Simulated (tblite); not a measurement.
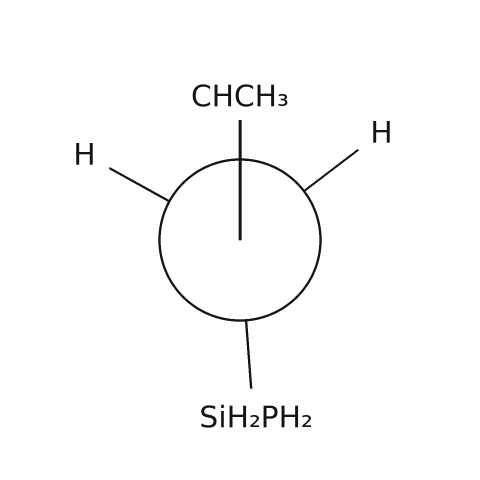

A Newman projection along the O–Si bond, oxygen in front; angles are drawn as computed, but eclipsed bonds slightly apart. State: neutral, doublet. The computed structure is the end point of a GFN2-xTB optimisation. A GFN2-xTB frequency run at this geometry shows a minimum.

Which molecule is it?

C2H10OPSi2, C[CH]O[SiH2][SiH2]P

What is the torsion angle from the front CHCH3 to the back SiH2PH2? The sign is positive where the front bond must turn clockwise to cover the back bond.

176°, antiperiplanar (anti).

Time and hardware: the GFN2-xTB harmonic vibrations run behind this (16 atoms in its input) needed 0.5 s (wall time) on one thread of Arm Neoverse V2, with a peak memory of 0.18 GiB. The host was shared with other jobs.
